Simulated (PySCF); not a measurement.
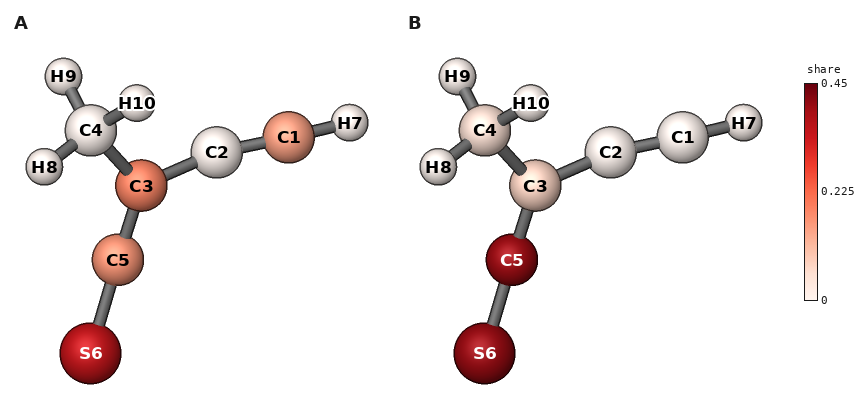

Each panel colours the atoms by their Löwdin share in one orbital (up to four of the largest shares; other atoms are shown as zero). Geometry: a frame of a GFN2-xTB molecular-dynamics simulation, not a minimum. Computed with PBE0/def2-SVPD (PySCF 2.14.0).

**The panels show the HOMO, LUMO, in some order. Which is which?**

A: HOMO, −6.29 eV; S6 0.35, C3 0.18, C5 0.16, C1 0.15
B: LUMO, −2.48 eV; S6 0.40, C5 0.40, C3 0.07, C4 0.05

Run time: the TDDFT PBE0/def2-SVPD run behind this (10 atoms in its input) needed 14 s on one thread of Intel Xeon Platinum 8375C, with a peak memory of 0.71 GiB. The host was shared with other jobs.
